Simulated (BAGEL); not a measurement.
**SiH4Se (SMILES [SiH3][SeH]): a chain of runs**

We compute energy and forces (RI-MP2/ANO-RCC-MB), then energy and gradient (RI-MP2/ANO-RCC-VDZ), then energy and gradient (RI-MP2/ANO-RCC-VDZP), then energy and gradient (RI-MP2/ANO-RCC-VTZP) of SiH4Se. 

The calculation is run with BAGEL 1.2.2.

2 further runs of the same task are left out: 2 set aside as unsound or not needed.

## 1. The molecule

SiH4Se has 6 atoms, charge 0, and is taken as a singlet. SMILES: `[SiH3][SeH]`. The shape is that of a PBE0-D4/def2-TZVP optimisation.

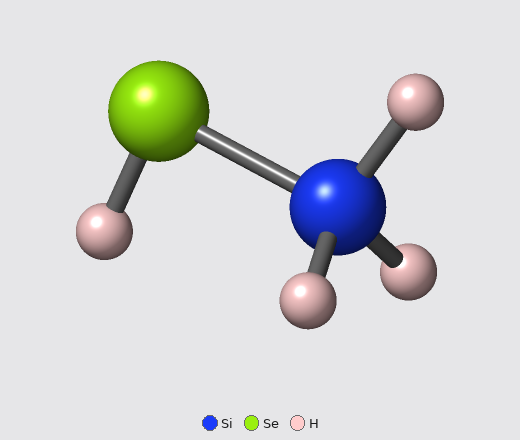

Viewed from a chosen angle; silicon blue, selenium green, hydrogen pink.

## 2. Energy and forces at RI-MP2/ANO-RCC-MB (DKH2, density fitting with tzvpp-jkfit, property dipole) (run 1)

input.json reads:

```json
{ "bagel" : [

{
  "title" : "molecule",
  "basis" : "ano-rcc-mb.json",
  "df_basis" : "tzvpp-jkfit",
  "angstrom" : "true",
  "dkh" : "true",
  "geometry" : [
    { "atom" : "Si", "xyz" : [   -0.244700,   -0.234500,   -0.474600 ] },
    { "atom" : "Se", "xyz" : [    0.898700,   -0.252100,    1.496900 ] },
    { "atom" : "H", "xyz" : [   -1.605500,    0.334200,   -0.308700 ] },
    { "atom" : "H", "xyz" : [   -0.336900,   -1.659600,   -0.873400 ] },
    { "atom" : "H", "xyz" : [    0.479900,    0.537800,   -1.514300 ] },
    { "atom" : "H", "xyz" : [    0.850600,    1.210300,    1.627900 ] }
  ]
},
{
  "title" : "force",
  "method" : [
    {
      "title" : "mp2",
      "ncore" : 14
    }
  ]
}

]}
```

The basis set ANO-RCC-MB is read from a file made from the Basis Set Exchange's data (not shown).

Launch:

```sh
$ BAGEL_NUM_THREADS=1 BAGEL input.json > input.out
```

What it wrote:

```text
* using 1 threads per process

  ===============================================================
  ===============================================================

  *** Geometry ***

[... 32 lines left out ...]
    * SCF iteration converged.
[... 1 line left out ...]
    * Permanent dipole moment:
[... 6 lines left out ...]
      MP2 correlation energy:   -0.0547454117
[... 1 line left out ...]
    * Permanent dipole moment: MP2 unrelaxed
[... 11 lines left out ...]
    * Permanent dipole moment: MP2 relaxed
[... 29 lines left out ...]
    * METHOD: FORCE                                4.45

  ===============================================================
```

It took 5.1 s on 1 thread of Arm Neoverse V1, shared host; peak memory 0.12 GiB.

## 3. Energy and forces at RI-MP2/ANO-RCC-VDZ (DKH2, density fitting with tzvpp-jkfit, property dipole) (run 2)

calc.json reads:

```json
{ "bagel" : [

{
  "title" : "molecule",
  "basis" : "ano-rcc-vdz.json",
  "df_basis" : "tzvpp-jkfit",
  "angstrom" : "true",
  "dkh" : "true",
  "geometry" : [
    { "atom" : "Si", "xyz" : [   -0.244700,   -0.234500,   -0.474600 ] },
    { "atom" : "Se", "xyz" : [    0.898700,   -0.252100,    1.496900 ] },
    { "atom" : "H", "xyz" : [   -1.605500,    0.334200,   -0.308700 ] },
    { "atom" : "H", "xyz" : [   -0.336900,   -1.659600,   -0.873400 ] },
    { "atom" : "H", "xyz" : [    0.479900,    0.537800,   -1.514300 ] },
    { "atom" : "H", "xyz" : [    0.850600,    1.210300,    1.627900 ] }
  ]
},
{
  "title" : "force",
  "method" : [
    {
      "title" : "mp2",
      "ncore" : 14
    }
  ]
}

]}
```

The basis set ANO-RCC-VDZ is read from a file made from the Basis Set Exchange's data (not shown).

Launch:

```sh
$ BAGEL_NUM_THREADS=1 BAGEL calc.json > calc.out
```

What it wrote:

```text
* using 1 threads per process

  ===============================================================
  ===============================================================

  *** Geometry ***

[... 32 lines left out ...]
    * SCF iteration converged.
[... 1 line left out ...]
    * Permanent dipole moment:
[... 6 lines left out ...]
      MP2 correlation energy:   -0.0994540189
[... 1 line left out ...]
    * Permanent dipole moment: MP2 unrelaxed
[... 12 lines left out ...]
    * Permanent dipole moment: MP2 relaxed
[... 29 lines left out ...]
    * METHOD: FORCE                                4.72

  ===============================================================
```

It took 5.4 s on 1 thread of Arm Neoverse V1, shared host; peak memory 0.14 GiB.

## 4. Energy and forces at RI-MP2/ANO-RCC-VDZP (DKH2, density fitting with tzvpp-jkfit, property dipole) (run 3)

input.json reads:

```json
{ "bagel": [

{
  "title": "molecule",
  "basis": "ano-rcc-vdzp.json",
  "df_basis": "tzvpp-jkfit",
  "angstrom": true,
  "dkh": true,
  "geometry": [
    { "atom": "Si", "xyz": [   -0.244700,   -0.234500,   -0.474600 ] },
    { "atom": "Se", "xyz": [    0.898700,   -0.252100,    1.496900 ] },
    { "atom": "H", "xyz": [   -1.605500,    0.334200,   -0.308700 ] },
    { "atom": "H", "xyz": [   -0.336900,   -1.659600,   -0.873400 ] },
    { "atom": "H", "xyz": [    0.479900,    0.537800,   -1.514300 ] },
    { "atom": "H", "xyz": [    0.850600,    1.210300,    1.627900 ] }
  ]
},
{
  "title": "force",
  "method": [
    { "title": "mp2", "ncore": 14 }
  ]
}

]}
```

The basis set ANO-RCC-VDZP is read from a file made from the Basis Set Exchange's data (not shown).

Launch:

```sh
$ BAGEL_NUM_THREADS=1 BAGEL input.json > input.out
```

What it wrote:

```text
* using 1 threads per process

  ===============================================================
  ===============================================================

  *** Geometry ***

[... 32 lines left out ...]
    * SCF iteration converged.
[... 1 line left out ...]
    * Permanent dipole moment:
[... 6 lines left out ...]
      MP2 correlation energy:   -0.2423151121
[... 1 line left out ...]
    * Permanent dipole moment: MP2 unrelaxed
[... 10 lines left out ...]
    * Permanent dipole moment: MP2 relaxed
[... 29 lines left out ...]
    * METHOD: FORCE                                7.92

  ===============================================================
```

Run time: 8.7 s. Hardware: 1 thread of Arm Neoverse V1, shared host; peak memory 0.19 GiB.

## 5. Energy and gradient at RI-MP2/ANO-RCC-VTZP (DKH2, density fitting with tzvpp-jkfit, property dipole) (run 4)

job.json reads:

```json
{ "bagel": [

{
  "title": "molecule",
  "basis": "ano-rcc-vtzp.json",
  "df_basis": "tzvpp-jkfit",
  "angstrom": "true",
  "dkh": "true",
  "geometry": [
    { "atom": "Si", "xyz": [      -0.244700,      -0.234500,      -0.474600 ] },
    { "atom": "Se", "xyz": [       0.898700,      -0.252100,       1.496900 ] },
    { "atom": "H", "xyz": [      -1.605500,       0.334200,      -0.308700 ] },
    { "atom": "H", "xyz": [      -0.336900,      -1.659600,      -0.873400 ] },
    { "atom": "H", "xyz": [       0.479900,       0.537800,      -1.514300 ] },
    { "atom": "H", "xyz": [       0.850600,       1.210300,       1.627900 ] }
  ]
},

{
  "title": "force",
  "method": [
    {
      "title": "mp2",
      "ncore": 14
    }
  ]
}

]}
```

The basis set ANO-RCC-VTZP is read from a file made from the Basis Set Exchange's data (not shown).

Launch:

```sh
$ BAGEL_NUM_THREADS=1 BAGEL job.json > job.out
```

What it wrote:

```text
* using 1 threads per process

  ===============================================================
  ===============================================================

  *** Geometry ***

[... 32 lines left out ...]
    * SCF iteration converged.
[... 1 line left out ...]
    * Permanent dipole moment:
[... 6 lines left out ...]
      MP2 correlation energy:   -0.3512117712
[... 1 line left out ...]
    * Permanent dipole moment: MP2 unrelaxed
[... 10 lines left out ...]
    * Permanent dipole moment: MP2 relaxed
[... 29 lines left out ...]
    * METHOD: FORCE                               16.90

  ===============================================================
```

It took 18 s on 1 thread of Arm Neoverse V1, shared host; peak memory 0.37 GiB.

## 6. All runs side by side

```csv
run,level,energy (Eh),dipole moment (D),correlation energy (mEh),largest force (eV/Å),wall time
1,"RI-MP2/ANO-RCC-MB (DKH2, density fitting with tzvpp-jkfit, property dipole)",-2719.780135,1.35,-54.7,3.706,5.1 s
2,"RI-MP2/ANO-RCC-VDZ (DKH2, density fitting with tzvpp-jkfit, property dipole)",-2719.894996,1.55,-99.5,1.555,5.4 s
3,"RI-MP2/ANO-RCC-VDZP (DKH2, density fitting with tzvpp-jkfit, property dipole)",-2720.129576,0.93,-242.3,0.264,8.7 s
4,"RI-MP2/ANO-RCC-VTZP (DKH2, density fitting with tzvpp-jkfit, property dipole)",-2720.247938,0.86,-351.2,0.387,18 s
```

Convergence of the total energy of singlet SiH4Se with the basis set, against the last point:

```csv
basis set,from the last (mEh),wall time
ANO-RCC-MB,+467.803,5.1 s
ANO-RCC-VDZ,+352.942,5.4 s
ANO-RCC-VDZP,+118.362,8.7 s
ANO-RCC-VTZP,+0.000,18 s
```

Convergence of the dipole moment (of the density that the program reports) of singlet SiH4Se with the basis set, against the last point:

```csv
basis set,from the last (D),wall time
ANO-RCC-MB,+0.4906,5.1 s
ANO-RCC-VDZ,+0.6857,5.4 s
ANO-RCC-VDZP,+0.0739,8.7 s
ANO-RCC-VTZP,+0.0000,18 s
```

## 7. Results

| quantity | value |
| --- | --- |
| run 4, RI-MP2/ANO-RCC-VTZP: total energy | -2720.24794 Eh |
| run 4, RI-MP2/ANO-RCC-VTZP: dipole moment (of the density that the program reports) | 0.86 D |
| run 4, RI-MP2/ANO-RCC-VTZP: correlation energy (14 core orbitals frozen) | -351.2 mEh |
| run 4, RI-MP2/ANO-RCC-VTZP: largest force on an atom | 0.387 eV/Å |

What this shows: The dipole moment (its size) runs from 0.86 D (RI-MP2/ANO-RCC-VTZP) to 1.55 D (RI-MP2/ANO-RCC-VDZ). In run 1 the basis is minimal, so the values are rough. All runs together took 37 s, the longest 18 s.
